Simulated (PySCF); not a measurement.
## NMR shielding calculation of CH$_{11}$Cl$_{4}$FS$_{4}$Si$_{6}$

System: CH$_{11}$Cl$_{4}$FS$_{4}$Si$_{6}$, SMILES C[Si@@H](Cl)S[Si@@H](Cl)S[Si@@H]([SiH3])S[Si@@H](F)S[SiH](Cl)Cl.
Method: GIAO B97-2/6-31G* NMR shielding, non-relativistic, gas phase (PySCF 2.14.0).

The geometry comes from this level: GFN2-xTB. Figures and captions count atoms from 1; the log counts them from 0 in places.

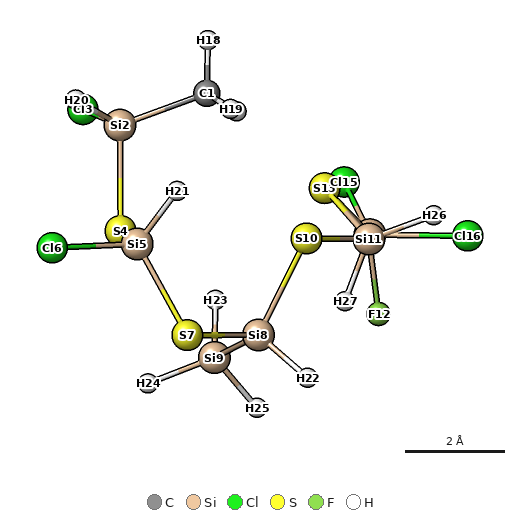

The input geometry (ball-and-stick view, seen at a tilt; atoms are numbered from 1 in the order of the input).

Input:
```
{"job": {"xc": "B97-2", "basis": "6-31G*", "kind": "nmr", "pop": true}, "charge": 0, "multiplicity": 1}
C     -2.506181     0.486062     1.447803
Si    -3.035700     1.242070    -0.202574
Cl    -2.720556     3.219142    -0.226540
S     -1.789594     0.432328    -1.789382
Si    -2.523010    -1.574239    -2.047832
Cl    -3.979972    -1.629604    -3.417840
S     -0.886887    -2.765292    -2.731689
Si     0.781507    -2.073927    -1.518858
Si     1.656246    -0.007049    -2.163017
S     -0.009297    -2.150280     0.541527
Si     1.596890    -1.330228     1.632248
F      2.934309    -1.426505     0.729602
S      1.276950     0.758140     2.000321
Si     3.293464     1.507270     2.179708
Cl     3.139289     3.389991     2.824542
Cl     4.325939     0.379069     3.482719
H     -1.497244     0.800380     1.710107
H     -3.167246     0.798913     2.250388
H     -2.506774    -0.599761     1.416687
H     -4.412146     0.946248    -0.580298
H     -3.012775    -2.088836    -0.786211
H      1.590644    -3.289892    -1.554468
H      1.371892     1.037177    -1.176930
H      1.159557     0.382451    -3.479078
H      3.113210    -0.184281    -2.230628
H      1.879684    -2.073425     2.832849
H      3.907905     1.443108     0.869007
```

The first line tells a small driver script what to run in PySCF; the rest is the geometry in Å.

Run on 1 CPU thread, shared host.

Command:
```bash
OMP_NUM_THREADS=1 python <driver script> task.json out
```

What the program printed:
```
coarse grid: 31728 points
cycle   1  E = -5315.6222492989  dE =  1.777e+00  |g| = 8.674e-01  |ddm| = 5.280e+00
cycle   2  E = -5315.5039068446  dE =  1.183e-01  |g| = 1.160e+00  |ddm| = 2.428e+00
cycle   3  E = -5315.8175046565  dE = -3.136e-01  |g| = 1.253e-01  |ddm| = 1.390e+00
cycle   4  E = -5315.8204481306  dE = -2.943e-03  |g| = 3.860e-02  |ddm| = 1.721e-01
cycle   5  E = -5315.8208116198  dE = -3.635e-04  |g| = 1.045e-02  |ddm| = 6.317e-02
cycle   6  E = -5315.8208446558  dE = -3.304e-05  |g| = 2.095e-03  |ddm| = 1.846e-02
cycle   7  E = -5315.8208459986  dE = -1.343e-06  |g| = 5.685e-04  |ddm| = 3.883e-03
final grid: 247432 points
cycle   8  E = -5315.5964236617  dE = -2.849e-05  |g| = 8.470e-03  |ddm| = 3.801e-02
cycle   9  E = -5315.5964116958  dE =  1.197e-05  |g| = 1.153e-02  |ddm| = 2.277e-02
cycle  10  E = -5315.5964408878  dE = -2.919e-05  |g| = 1.109e-03  |ddm| = 1.272e-02
cycle  11  E = -5315.5964411721  dE = -2.843e-07  |g| = 1.534e-04  |ddm| = 1.505e-03
cycle  12  E = -5315.5964411779  dE = -5.846e-09  |g| = 5.670e-05  |ddm| = 2.780e-04
cycle  13  E = -5315.5964411789  dE = -9.277e-10  |g| = 1.449e-05  |ddm| = 1.035e-04
```

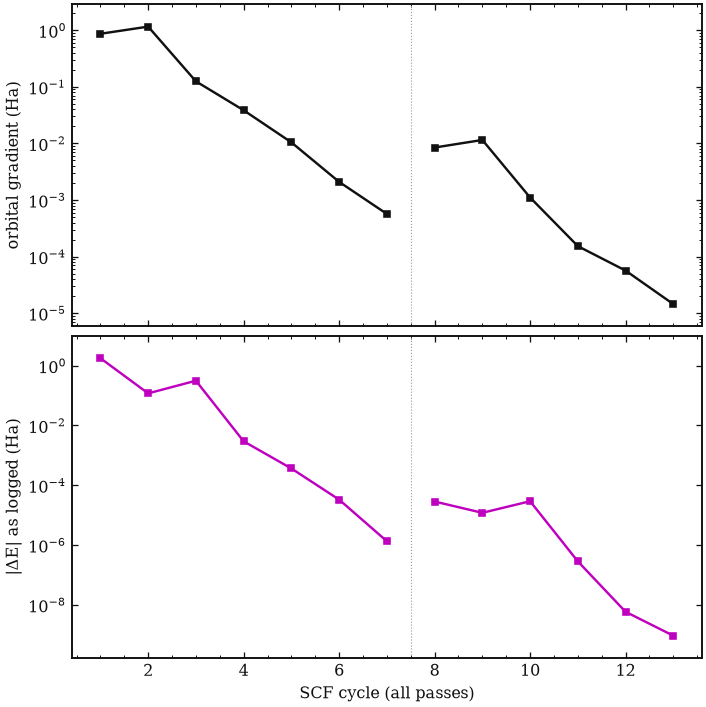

Convergence of the self-consistent field: orbital gradient and size of the energy change against the SCF cycle. The dotted line marks the change from a coarse to the final integration grid. The first 7 cycles use a coarse grid, the final grid takes over at cycle 8, and the field converges after 13 cycles in all.

```
converged SCF energy = -5315.5964411789

GIAO shielding tensors (ppm)
atom      isotropic    diamagn.    paramagn.     s11        s22        s33       span
  0 C      186.934     256.592     -69.659    180.547    184.808    195.447     14.901
  1 Si     384.760     881.834    -497.074    345.292    388.190    420.799     75.506
  2 Cl     961.928    1149.640    -187.711    901.915    979.961   1003.909    101.994
  3 S      670.196    1065.066    -394.870    593.245    626.961    790.381    197.136
  4 Si     379.777     879.517    -499.741    329.926    387.837    421.566     91.640
  5 Cl     903.541    1145.915    -242.374    828.782    906.002    975.839    147.057
  6 S      703.170    1060.134    -356.964    620.097    724.352    765.061    144.965
  7 Si     390.572     881.861    -491.289    351.009    400.414    420.293     69.283
  8 Si     474.171     884.572    -410.401    456.028    479.557    486.928     30.899
  9 S      717.611    1065.326    -347.715    618.961    709.107    824.764    205.803
 10 Si     377.447     882.643    -505.196    351.641    384.632    396.068     44.427
 11 F      335.882     470.726    -134.844    303.826    349.700    354.121     50.295
 12 S      629.292    1065.466    -436.174    557.230    598.313    732.334    175.104
 13 Si     387.793     878.196    -490.403    358.356    399.888    405.134     46.777
 14 Cl     888.587    1146.913    -258.326    789.353    893.154    983.254    193.900
 15 Cl     866.829    1145.557    -278.728    780.717    853.691    966.080    185.364
 16 H       31.389      36.079      -4.690     26.072     28.216     39.879     13.807
 17 H       32.109      30.498       1.611     27.346     29.250     39.732     12.386
 18 H       31.833      35.104      -3.271     28.063     30.948     36.487      8.424
 19 H       26.723      28.043      -1.320     21.920     26.071     32.177     10.257
 20 H       26.469      32.810      -6.341     23.442     26.433     29.533      6.091
 21 H       26.534      30.040      -3.506     21.789     25.216     32.597     10.808
 22 H       27.839      35.817      -7.978     25.606     26.667     31.244      5.638
 23 H       28.444      32.054      -3.609     24.160     27.864     33.310      9.150
 24 H       28.639      31.650      -3.011     24.714     26.847     34.356      9.642
 25 H       26.413      30.246      -3.833     21.548     25.050     32.640     11.092
 26 H       26.326      30.748      -4.422     21.985     26.242     30.752      8.767
```

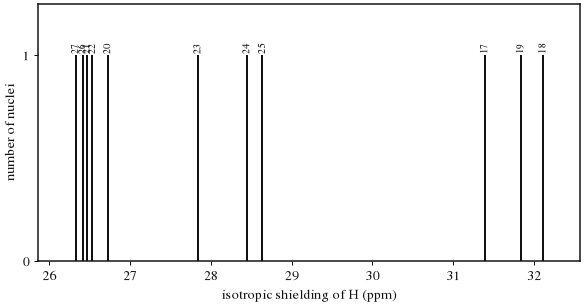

Isotropic shieldings of the hydrogen nuclei in this fixed geometry, labelled by atom number; shielding grows to the right, so chemical shift grows to the left. The least shielded is H27 (26.3 ppm), the most shielded H18 (32.1 ppm).

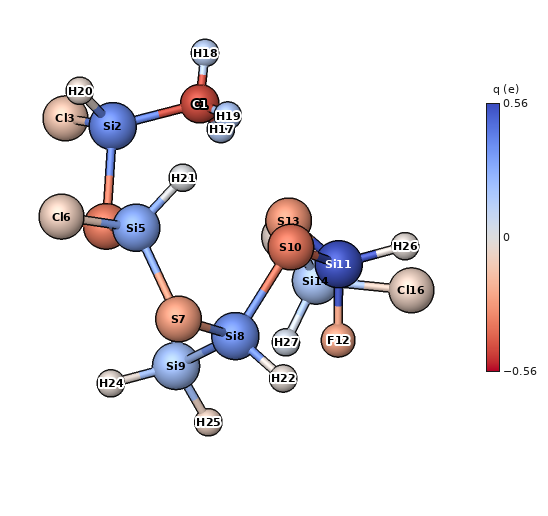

ESP-fitted charges, as the colour of each atom (ball-and-stick view, seen at a tilt; atoms are numbered from 1 in the order of the input). By element: C −0.45, Si +0.18 to +0.54, Cl −0.12 to −0.04, S −0.37 to −0.26, F −0.24 and H −0.08 to +0.17 e.

Results in brief:

```csv
quantity,value
outcome,converged
total energy,−5315.596441 hartree
HOMO,−7.32 eV
LUMO,−1.35 eV
dipole moment,1.99 D
"isotropic shielding, C",186.9 ppm
"isotropic shielding, Si",377.4 to 474.2 ppm
"isotropic shielding, Cl",866.8 to 961.9 ppm
"isotropic shielding, S",629.3 to 717.6 ppm
"isotropic shielding, F",335.9 ppm
wall time,3.4 min
peak memory,2.4 GiB
```

Hardware: one thread of Arm Neoverse V1. The machine was shared with other jobs.
